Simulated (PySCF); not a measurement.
**C$_{3}$H$_{9}$GaS$_{3}$ (Ga(SMe)3): density, localisation and related maps**

```xyz
16

Ga    0.0004    0.0074   -0.0065
S     2.0528   -0.7646   -0.0150
C     2.7467    0.1521   -1.4345
H     2.2289   -0.1014   -2.3692
H     3.7992   -0.1496   -1.5193
H     2.7019    1.2377   -1.2739
S    -0.6442    1.4984   -1.4788
C    -2.3778    1.7315   -0.9514
H    -2.8073    2.4987   -1.6096
H    -2.4393    2.0825    0.0876
H    -2.9584    0.8056   -1.0599
S    -1.4318   -0.7177    1.4872
C    -0.3747   -1.8935    2.4020
H     0.4552   -1.3799    2.9055
H     0.0259   -2.6741    1.7412
H    -1.0117   -2.3670    3.1611
```

Geometry: PBE0-D3(BJ)/def2-SVP.

The calculation used PBE0/def2-SVPD, SCF density, gas phase in PySCF 2.14.0.

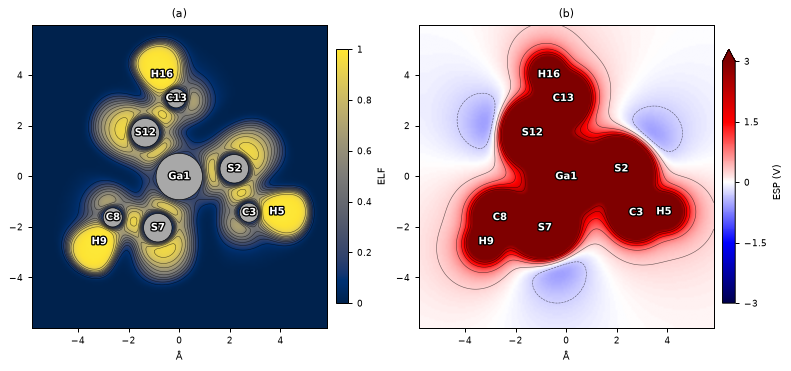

Figure 1. (a) electron localisation function; (b) molecular electrostatic potential on the plane of atoms Ga1, S12 and C13. Grey discs cover the atomic cores in the ELF map.

Interpret the plot.

Answer.
- Atoms in the plane: Ga, S, C and H.
- C–S (1.83 Å): the ELF peaks at about 0.90 between the atoms (a covalent bond).
- Ga–S (2.19 Å): the ELF peaks at about 0.85 in the valence shell of S, 0.9 Å from its nucleus, and is about 0.70 at the midpoint.
- C–H (1.10 Å): the ELF climbs to about 1 towards the hydrogen, as it does in any bond to H; an ordinary covalent bond to hydrogen.
- The ELF also peaks beside S7, S2 and S12, away from the bonds: lone-pair regions.
- In this plane, outside the dense part of the molecule, the potential is most negative (−0.6 V) near S7.

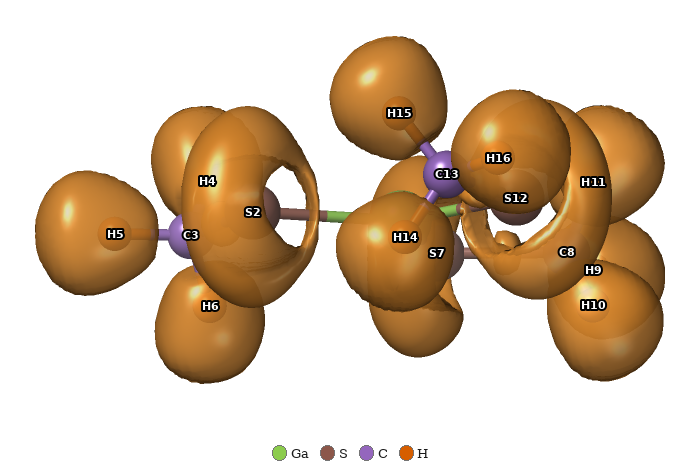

Figure 2. Isosurface of the electron localisation function at 0.85 (orange), seen from one side. Core shells and regions of very low density are left out.

Identify the bonds, lone pairs and shells in this picture.

Answer. The ELF exceeds this value in three regions between bonded C–S atoms (shared pairs), nine regions around hydrogen nuclei and three regions wrapped around S (the valence shell of each).

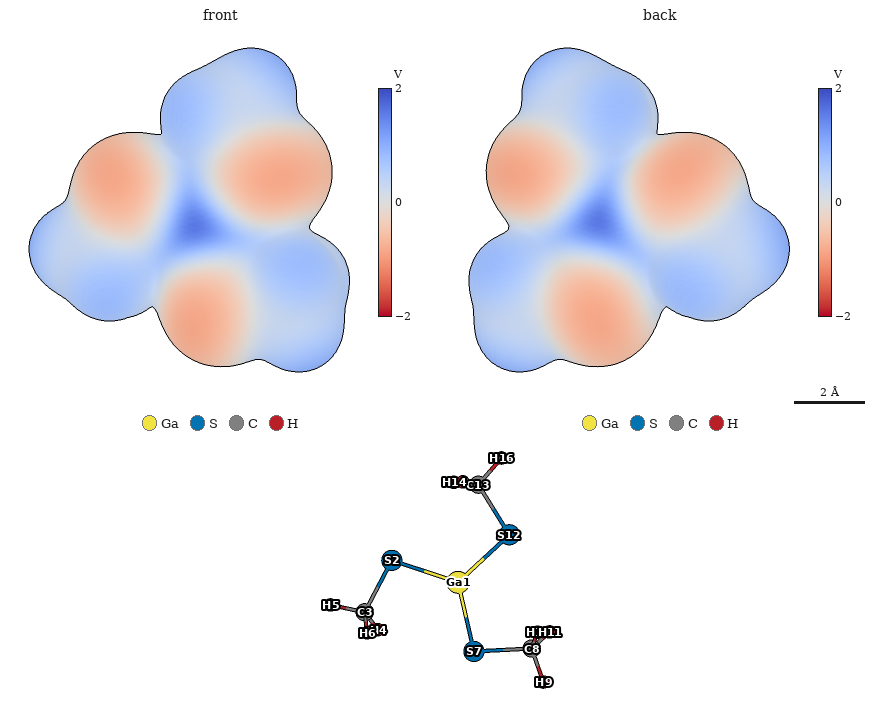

Figure 3. The electrostatic potential painted on the density surface at 0.002 e/bohr³, seen from the front and from behind; the colour scale runs from red (negative) to blue (positive). The bare structure is drawn below in the same view.

Describe the electrostatic potential map.

Answer. The most negative region (about −0.8 V) lies over S2, S7 and S12, the most positive (about +1.5 V) over Ga1.

How polar is the molecule by this calculation?

Answer. Its dipole moment is 0.05 D.

The TDDFT PBE0/def2-SVPD run behind this (16 atoms in its input) needed 3.3 min of wall time on one thread of Intel Xeon at 2.5 GHz, with a peak memory of 1.2 GiB. The host was shared with other jobs.
